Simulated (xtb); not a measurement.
**Frequency calculation, with input and output: CH$_{4}$ClFSSi (part 1 of 2)**

CH$_{4}$ClFSSi, computed with GFN2-xTB (xtb 6.7.1 later snapshot).

The geometry was optimised with GFN2-xTB.

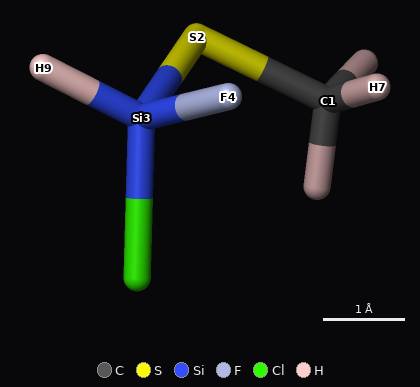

The input geometry (stick view, seen at a tilt; atoms are numbered from 1 in the order of the input).

**Input (mol.coord)**
```
$coord
     -1.301208717634     -1.944603771285     -1.742270795121  c
      1.563219244813     -2.040885317335      0.185136468430  s
      1.490559275321      1.661050366285      1.785054194583  si
     -1.133060887064      1.961403436533      3.301710587685  f
      1.416822161938      4.399981616795     -0.819479733944  cl
     -1.476443021170     -3.791773263584     -2.611941654935  h
     -2.922782705175     -1.572970231616     -0.543315158091  h
     -1.113162070972     -0.500645142197     -3.186645163956  h
      3.476132308988      1.828442306404      3.631751255351  h
$end
```

**File xtb.inp**
```
$hess
   step=0.02
$end
```

Launched with:
```bash
xtb mol.coord --hess -I xtb.inp --gfn 2 | tee run.log
```

**The program's output**
```
* xtb version 6.7.1
   ID    Z sym.   atoms
    1    6 c      1
    2   16 s      2
    3   14 si     3
    4    9 f      4
    5   17 cl     5
    6    1 h      6-9

           -------------------------------------------------
          |                Calculation Setup                |
           -------------------------------------------------

          program call               : xtb mol.coord --hess -I xtb.inp --gfn 2
          coordinate file            : mol.coord
          omp threads                :                     1

           -------------------------------------------------
          |                 G F N 2 - x T B                 |
           -------------------------------------------------

      * Hamiltonian:
        H0-scaling (s, p, d)           1.850000    2.230000    2.230000
        zeta-weighting                 0.500000
      * Dispersion:
        s8                             2.700000
        a1                             0.520000
        a2                             5.000000
        s9                             5.000000
      * Repulsion:
        kExp                           1.500000    1.000000
        rExp                           1.000000
      * Coulomb:
        alpha                          2.000000
        third order                    shell-resolved
        anisotropic                    true
        a3                             3.000000
        a5                             4.000000
        cn-shift                       1.200000
        cn-exp                         4.000000
        max-rad                        5.000000

          ...................................................
          :                      SETUP                      :
          :.................................................:
          :  # basis functions                  42          :
          :  # atomic orbitals                  39          :
          :  # shells                           17          :
          :  # electrons                        32          :
          :  max. iterations                   250          :
          :  Hamiltonian                  GFN2-xTB          :
          :  restarted?                      false          :
          :  GBSA solvation                  false          :
          :  PC potential                    false          :
          :  electronic temp.          300.0000000     K    :
          :  accuracy                    1.0000000          :
          :  -> integral cutoff          0.2500000E+02      :
          :  -> integral neglect         0.1000000E-07      :
          :  -> SCF convergence          0.1000000E-05 Eh   :
          :  -> wf. convergence          0.1000000E-03 e    :
          :  Broyden damping             0.4000000          :
          :  net charge                          0          :
          :  unpaired electrons                  0          :
          ...................................................

 iter      E             dE          RMSdq      gap      omega  full diag
   1    -18.5416696 -0.185417E+02  0.776E+00    5.30       0.0  T
   2    -18.6387286 -0.970590E-01  0.314E+00    4.32       1.0  T
   3    -18.6465973 -0.786869E-02  0.225E+00    4.59       1.0  T
   4    -18.6558464 -0.924906E-02  0.965E-01    4.30       1.0  T
   5    -18.6585638 -0.271742E-02  0.439E-01    4.42       1.0  T
   6    -18.6586775 -0.113676E-03  0.177E-01    4.41       1.0  T
   7    -18.6587306 -0.531333E-04  0.510E-02    4.39       1.0  T
   8    -18.6587258  0.482914E-05  0.486E-02    4.40       1.0  T
   9    -18.6587322 -0.645199E-05  0.175E-02    4.39       1.9  T
  10    -18.6587332 -0.955702E-06  0.960E-03    4.39       3.5  T
  11    -18.6587334 -0.202763E-06  0.616E-03    4.39       5.4  T
  12    -18.6587335 -0.127057E-06  0.237E-03    4.39      14.0  T
  13    -18.6587335 -0.111010E-07  0.952E-04    4.39      35.0  T
  14    -18.6587335 -0.192818E-08  0.545E-04    4.39      61.1  T

   *** convergence criteria satisfied after 14 iterations ***

         #    Occupation            Energy/Eh            Energy/eV
      -------------------------------------------------------------
         1        2.0000           -1.0767324             -29.2994
       ...           ...                  ...                  ...
        10        2.0000           -0.5075507             -13.8112
        11        2.0000           -0.4872483             -13.2587
        12        2.0000           -0.4747209             -12.9178
        13        2.0000           -0.4626872             -12.5904
        14        2.0000           -0.4583449             -12.4722
        15        2.0000           -0.4263765             -11.6023
        16        2.0000           -0.3825955             -10.4110 (HOMO)
        17                         -0.2212014              -6.0192 (LUMO)
        18                         -0.2043117              -5.5596
        19                         -0.1893245              -5.1518
        20                         -0.1440497              -3.9198
        21                         -0.0740697              -2.0155
       ...                                ...                  ...
        39                          0.8970894              24.4110
      -------------------------------------------------------------
                  HL-Gap            0.1613941 Eh            4.3918 eV
             Fermi-level           -0.3018984 Eh           -8.2151 eV

 SCC (total)                   0 d,  0 h,  0 min,  0.009 sec
 SCC setup                      ...        0 min,  0.000 sec (  0.718%)
 Dispersion                     ...        0 min,  0.000 sec (  0.319%)
 classical contributions        ...        0 min,  0.000 sec (  0.078%)
 integral evaluation            ...        0 min,  0.001 sec ( 11.073%)
 iterations                     ...        0 min,  0.006 sec ( 67.673%)
 molecular gradient             ...        0 min,  0.002 sec ( 19.099%)
 printout                       ...        0 min,  0.000 sec (  0.923%)

         :::::::::::::::::::::::::::::::::::::::::::::::::::::
         ::                     SUMMARY                     ::
         :::::::::::::::::::::::::::::::::::::::::::::::::::::
         :: total energy             -18.559811613371 Eh    ::
         :: gradient norm              0.000024923169 Eh/a0 ::
         :: HOMO-LUMO gap              4.391756691482 eV    ::
         ::.................................................::
         :: SCC energy               -18.658727584187 Eh    ::
         :: -> isotropic ES            0.035920597412 Eh    ::
         :: -> anisotropic ES          0.000622121359 Eh    ::
         :: -> anisotropic XC          0.003983566026 Eh    ::
         :: -> dispersion             -0.006919016011 Eh    ::
         :: repulsion energy           0.098915970816 Eh    ::
         :: add. restraining           0.000000000000 Eh    ::
         :: total charge               0.000000000000 e     ::
         :::::::::::::::::::::::::::::::::::::::::::::::::::::

           -------------------------------------------------
          |                Numerical Hessian                |
           -------------------------------------------------
step length          :   0.02000
SCC accuracy         :   0.30000
Hessian scale factor :   1.00000
frozen atoms in %    :   0.00000    0
RMS gradient         :   0.00002
estimated CPU  time      0.01 min

writing file <hessian>, containing the non-mass-weighted Hessian matrix in atomic units (Eₕ/Bohr²).

 projected vibrational frequencies (cm⁻¹)
eigval :       -0.00    -0.00    -0.00    -0.00     0.00     0.00
eigval :       26.77   115.72   122.08   159.85   196.63   278.62
eigval :      463.13   551.58   600.80   641.10   717.85   807.06
eigval :      946.34   959.98  1318.52  1445.20  1453.54  2466.51
eigval :     3035.55  3044.31  3066.67
           -------------------------------------------------
          |                Property Printout                |
           -------------------------------------------------

    * Orbital Energies and Occupations

         #    Occupation            Energy/Eh            Energy/eV
      -------------------------------------------------------------
         1        2.0000           -1.0767315             -29.2994
       ...           ...                  ...                  ...
         4        2.0000           -0.6638615             -18.0646
         5        2.0000           -0.6114045             -16.6372
         6        2.0000           -0.5387866             -14.6611
         7        2.0000           -0.5370753             -14.6146
         8        2.0000           -0.5334699             -14.5165
         9        2.0000           -0.5094321             -13.8624
        10        2.0000           -0.5075491             -13.8111
        11        2.0000           -0.4872459             -13.2586
        12        2.0000           -0.4747183             -12.9177
        13        2.0000           -0.4626851             -12.5903
        14        2.0000           -0.4583427             -12.4721
        15        2.0000           -0.4263744             -11.6022
        16        2.0000           -0.3825950             -10.4109 (HOMO)
        17                         -0.2211987              -6.0191 (LUMO)
        18                         -0.2043054              -5.5594
        19                         -0.1893189              -5.1516
        20                         -0.1440450              -3.9197
        21                         -0.0740664              -2.0154
        22                         -0.0500400              -1.3617
        23                         -0.0300286              -0.8171
        24                         -0.0101325              -0.2757
        25                         -0.0019951              -0.0543
        26                         -0.0009984              -0.0272
        27                          0.0037392               0.1018
       ...                                ...                  ...
        39                          0.8970953              24.4112
      -------------------------------------------------------------
                  HL-Gap            0.1613963 Eh            4.3918 eV
             Fermi-level           -0.3018968 Eh           -8.2150 eV
```

Run time: the xtb run behind this (9 atoms in its input) took 0.37 s of wall time on one thread of Arm Neoverse V1. The host was shared with other jobs, which can slow a run.
